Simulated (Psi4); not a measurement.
Single-point calculation, with input and output: GaHClOF

GaHClOF, SMILES [OH][Ga]([F])[Cl], computed with PBE/def2-SVP, RKS, dispersion D3(BJ) (Psi4 1.11).

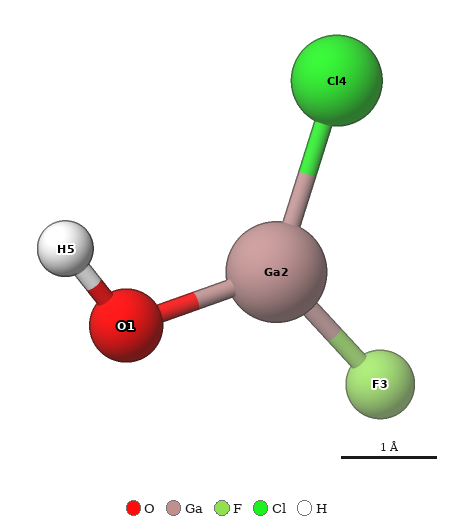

**Figure 1.** The structure as given in the input (ball-and-stick view, seen at a tilt; atoms are numbered from 1 in the order of the input). Sticks mark near contacts. Bond lengths as drawn: Cl–Ga 2.11 Å, F–Ga 1.73 Å, Ga–O 1.76 Å and H–O 1.10 Å.

### Input (input.inp)
```
memory 1600 MB

molecule {
  O
  Ga 1 r2
  F 2 r3 1 a3
  Cl 2 r4 3 a4 1 d4
  H 1 r5 2 a5 3 d5

  r2 = 1.760683
  r3 = 1.732555
  a3 = 117.36307
  r4 = 2.114889
  a4 = 118.51541
  d4 = 179.98955
  r5 = 1.1048
  a5 = 113.21552
  d5 = -179.98019
  symmetry c1
}

set globals {
  reference rks
}

e, wfn = energy('pbe-d3bj2b/def2-SVP', return_wfn=True)
print_variables()
```

Run on 1 thread of AMD EPYC (Zen 3), 176 GiB of memory available, shared host.

Launch command:
```bash
psi4 -n 1 input.inp input.out
```

### The program's output
```
Psi4 1.11 release

   => Loading Basis Set <=

    Name: DEF2-SVP
    Role: ORBITAL
    Keyword: BASIS

   => PBE-D3(BJ): Empirical Dispersion <=

        s6 =       1.000000
        s8 =       0.787500
        a1 =       0.428900
        a2 =       4.440700

         ---------------------------------------------------------
                                   SCF
                              RKS Reference
                        1 Threads,   1525 MiB Core
         ---------------------------------------------------------

  ==> Geometry <==

    Molecular point group: c1
    Full point group: C1

    Geometry (in Angstrom), charge = 0, multiplicity = 1:

       Center              X                  Y                   Z               Mass
    ------------   -----------------  -----------------  -----------------  -----------------
         O            0.000082192477    -0.235991894942    -1.948243196692    15.994914619570
         GA           0.000082192477    -0.235991894942    -0.187560196692    68.925573500000
         F            0.000082192477    -1.774694473592     0.608769636029    18.998403162730
         CL          -0.000256742429     1.514818321586     0.998786697410    34.968852682000
         H            0.000433246961     0.779350837763    -2.383745265462     1.007825032230

  Running in c1 symmetry.

  Rotational constants: A =      0.20146  B =      0.09771  C =      0.06580 [cm^-1]
  Rotational constants: A =   6039.71734  B =   2929.20012  C =   1972.53915 [MHz]
  Nuclear repulsion =  364.240730789573831

  Charge       = 0
  Multiplicity = 1
  Electrons    = 66
  Nalpha       = 33
  Nbeta        = 33

  ==> Algorithm <==

  SCF Algorithm Type is DF.
  DIIS enabled.
  MOM disabled.
  Fractional occupation disabled.
  Guess Type is SAD.
  Energy threshold   = 1.00e-06
  Density threshold  = 1.00e-06
  Integral threshold = 1.00e-12

  ==> Primary Basis <==

  Basis Set: DEF2-SVP
    Blend: DEF2-SVP
    Number of shells: 35
    Number of basis functions: 83
    Number of Cartesian functions: 89
    Spherical Harmonics?: true
    Max angular momentum: 2

  ==> DFT Potential <==

   => LibXC <=

    Version 7.1.2

   => Composite Functional: PBE-D3BJ2B <=

    PBE GGA Exchange-Correlation Functional

    Deriv               =              1
    GGA                 =           TRUE
    Meta                =          FALSE

    Exchange Hybrid     =          FALSE
    MP2 Hybrid          =          FALSE

   => Exchange Functionals <=

    1.0000     XC_GGA_X_PBE

   => Correlation Functionals <=

    1.0000     XC_GGA_C_PBE

   => LibXC Density Thresholds  <==

    XC_GGA_C_PBE:  1.00E-12
    XC_GGA_X_PBE:  1.00E-15

   => Molecular Quadrature <=

    Radial Scheme          =       TREUTLER
    Pruning Scheme         =           NONE
    Nuclear Scheme         =       TREUTLER

    Blocking Scheme        =         OCTREE
    BS radius alpha        =              1
    Pruning alpha          =              1
    Radial Points          =             75
    Spherical Points       =            302
    Total Points           =         108454
    Total Blocks           =            885
    Max Points             =            256
    Max Functions          =             81
    Weights Tolerance      =       1.00E-15

   => Loading Basis Set <=

    Name: (DEF2-SVP AUX)
    Role: JKFIT
    Keyword: DF_BASIS_SCF

  ==> Integral Setup <==

  DFHelper Memory: AOs need 0.032 GiB; user supplied 0.937 GiB.
  SCF_SUBTYPE=INCORE selected. In-core MEM_DF algorithm will be used.
  Using in-core AOs.

  ==> MemDFJK: Density-Fitted J/K Matrices <==

    J tasked:                   Yes
    K tasked:                    No
    wK tasked:                   No
    Memory [MiB]:               959
    Algorithm:                 Core
    Schwarz Cutoff:           1E-12
    Mask sparsity (%):       4.6741
    Fitting Condition:        1E-10

   => Auxiliary Basis Set <=

  Basis Set: (DEF2-SVP AUX)
    Blend: DEF2-UNIVERSAL-JKFIT
    Number of shells: 154
    Number of basis functions: 566
    Number of Cartesian functions: 732
    Spherical Harmonics?: true
    Max angular momentum: 5

  Cached 100.0% of DFT collocation blocks in 0.180 [GiB].

  Minimum eigenvalue in the overlap matrix is 2.4525341885E-02.
  Reciprocal condition number of the overlap matrix is 6.4417436721E-03.
    Using symmetric orthogonalization.

  ==> Pre-Iterations <==

  SCF Guess: Superposition of Atomic Densities via on-the-fly atomic UHF (no occupation information).

   -------------------------
    Irrep   Nso     Nmo
   -------------------------
     A         83      83
   -------------------------
    Total      83      83
   -------------------------

  ==> Iterations <==

                           Total Energy        Delta E     RMS |[F,P]|

   @DF-RKS iter SAD: -2556.37306964883419   -2.55637e+03   0.00000e+00
   @DF-RKS iter   1: -2557.65418385848625   -1.28111e+00   3.21797e-02 ADIIS/DIIS
   @DF-RKS iter   2: -2508.67607304521243    4.89781e+01   1.00544e-01 ADIIS
   @DF-RKS iter   3: -2556.90084129507704   -4.82248e+01   4.36497e-02 ADIIS/DIIS
   @DF-RKS iter   4: -2559.41983449900908   -2.51899e+00   9.61913e-03 ADIIS/DIIS
   @DF-RKS iter   5: -2559.27985795472705    1.39977e-01   1.12791e-02 ADIIS/DIIS
   @DF-RKS iter   6: -2559.65037654349044   -3.70519e-01   1.04392e-03 ADIIS/DIIS
   @DF-RKS iter   7: -2559.65188712073314   -1.51058e-03   8.63496e-04 ADIIS/DIIS
   @DF-RKS iter   8: -2559.65414876467776   -2.26164e-03   2.04042e-04 ADIIS/DIIS
   @DF-RKS iter   9: -2559.65425127613935   -1.02511e-04   8.22735e-05 DIIS
   @DF-RKS iter  10: -2559.65427081188727   -1.95357e-05   1.66535e-05 DIIS
   @DF-RKS iter  11: -2559.65427175742616   -9.45539e-07   2.25890e-06 DIIS
   @DF-RKS iter  12: -2559.65427177240372   -1.49776e-08   3.01815e-07 DIIS
  Energy and wave function converged.

  ==> Post-Iterations <==

   Electrons on quadrature grid:
      Ntotal   =   66.0000110976 ; deviation = 1.110e-05

    Orbital Energies [Eh]
    ---------------------

    Doubly Occupied:

       1A   -370.943569     2A   -100.647578     3A    -45.360474
       4A    -40.218824     5A    -40.214628     6A    -40.213435
       7A    -24.234571     8A    -18.789390     9A     -9.183084
      10A     -7.011511    11A     -7.004533    12A     -7.003755
      13A     -5.317601    14A     -3.651749    15A     -3.643570
      16A     -3.640541    17A     -1.024754    18A     -0.890528
      19A     -0.798996    20A     -0.782152    21A     -0.780025
      22A     -0.773812    23A     -0.764716    24A     -0.731110
      25A     -0.457396    26A     -0.403662    27A     -0.363789
      28A     -0.340299    29A     -0.332976    30A     -0.308157
      31A     -0.302219    32A     -0.288861    33A     -0.280937

    Virtual:

      34A     -0.090897    35A     -0.046328    36A     -0.006525
      37A      0.060124    38A      0.089487    39A      0.104054
      40A      0.214738    41A      0.252014    42A      0.264504
      43A      0.326938    44A      0.369046    45A      0.411955
      46A      0.440661    47A      0.520162    48A      0.545370
      49A      0.590685    50A      0.714737    51A      0.722819
      52A      0.752575    53A      0.783975    54A      0.842031
      55A      0.894963    56A      0.907476    57A      0.933197
      58A      1.001541    59A      1.074677    60A      1.181103
      61A      1.206908    62A      1.222017    63A      1.261784
      64A      1.325862    65A      1.378105    66A      1.553973
      67A      1.672318    68A      1.834290    69A      1.921941
      70A      1.933817    71A      1.951002    72A      1.973645
      73A      2.103145    74A      2.573320    75A      2.704473
      76A      2.718602    77A      2.981514    78A      3.003765
      79A      3.020844    80A      3.028255    81A      3.082208
      82A      3.401541    83A      3.427709

    Final Occupation by Irrep:
              A
    DOCC [    33 ]
    NA   [    33 ]
    NB   [    33 ]

  @DF-RKS Final Energy: -2559.65427177240372

   => Energetics <=

    Nuclear Repulsion Energy =            364.2407307895738313
    One-Electron Energy =               -4288.5085413168362720
    Two-Electron Energy =                1486.7061776224579717
    DFT Exchange-Correlation Energy =    -122.0898107077891126
    Empirical Dispersion Energy =          -0.0028281598103819
    VV10 Nonlocal Energy =                  0.0000000000000000
    Total Energy =                      -2559.6542717724037175

Computation Completed

Properties will be evaluated at   0.000000,   0.000000,   0.000000 [a0]

Properties computed using the SCF density matrix

 Multipole Moments:

 ------------------------------------------------------------------------------------
     Multipole            Electronic (a.u.)      Nuclear  (a.u.)        Total (a.u.)
 ------------------------------------------------------------------------------------

 L = 1.  Multiply by 2.5417464519 to convert [e a0] to [Debye]
 Dipole X            :          0.0003217            0.0000262            0.0003479
 Dipole Y            :         -1.7820193            2.5611990            0.7791797
 Dipole Z            :          1.9644981           -2.5053164           -0.5408183
 Magnitude           :                                                    0.9484754

 ------------------------------------------------------------------------------------

	total time  =          7 seconds =       0.12 minutes

  Variable Map:
  ----------------------------------------------------------------------------
  "CURRENT ENERGY"                          =>   -2559.654271772404
  "CURRENT REFERENCE ENERGY"                =>   -2559.654271772404
  "DD SOLVATION ENERGY"                     =>       0.000000000000
  "DFT FUNCTIONAL TOTAL ENERGY"             =>   -2559.651443612594
  "DFT TOTAL ENERGY"                        =>   -2559.654271772404
  "DFT VV10 ENERGY"                         =>       0.000000000000
  "DFT XC ENERGY"                           =>    -122.089810707789
  "DISPERSION CORRECTION ENERGY"            =>      -0.002828159810
  "GRID ELECTRONS ALPHA"                    =>      33.000005548823
  "GRID ELECTRONS BETA"                     =>      33.000005548823
  "GRID ELECTRONS TOTAL"                    =>      66.000011097646
  "NUCLEAR REPULSION ENERGY"                =>     364.240730789574
  "ONE-ELECTRON ENERGY"                     =>   -4288.508541316836
  "PBE-D3(BJ) DISPERSION CORRECTION ENERGY" =>      -0.002828159810
  "PCM POLARIZATION ENERGY"                 =>       0.000000000000
  "PE ENERGY"                               =>       0.000000000000
  "SCF ITERATION ENERGY"                    =>   -2559.654271772404
  "SCF ITERATIONS"                          =>      12.000000000000
  "SCF TOTAL ENERGY"                        =>   -2559.654271772404
  "TWO-ELECTRON ENERGY"                     =>    1486.706177622458
  "XC GRID RADIAL POINTS"                   =>      75.000000000000
  "XC GRID SPHERICAL POINTS"                =>     302.000000000000
  "XC GRID TOTAL POINTS"                    =>  108454.000000000000

  Array Variable Map:
  ----------------------------------------------------------------------------
  "CURRENT DIPOLE"                          =>       0.000347881757 ... -0.540818319344 1 by 3
  "SCF DIPOLE"                              =>       0.000347881757 ... -0.540818319344 1 by 3
  "SCF TOTAL ENERGIES"                      =>   -2556.373069648834 ... -2559.654271772404 1 by 13

    Psi4 run time: 0:00:07.49
```

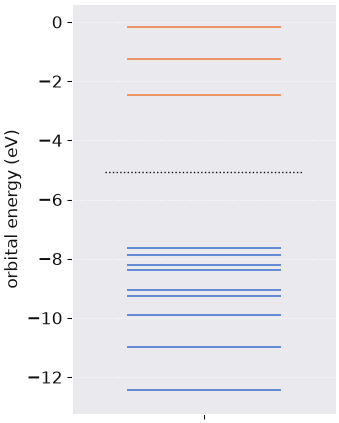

**Figure 2.** Orbital energies near the frontier; the dotted line parts filled from empty levels, and levels within 0.02 eV of each other stand side by side. Highest filled −7.64 eV, lowest empty −2.47 eV, 5.17 eV apart.

### Results in brief

```csv
quantity,value
outcome,converged
total energy,−2559.654272 hartree
dispersion energy,−0.002828 hartree
basis functions,83
HOMO,−7.64 eV
LUMO,−2.47 eV
dipole moment,2.41 D
wall time,9.3 s
peak memory,0.43 GiB
```
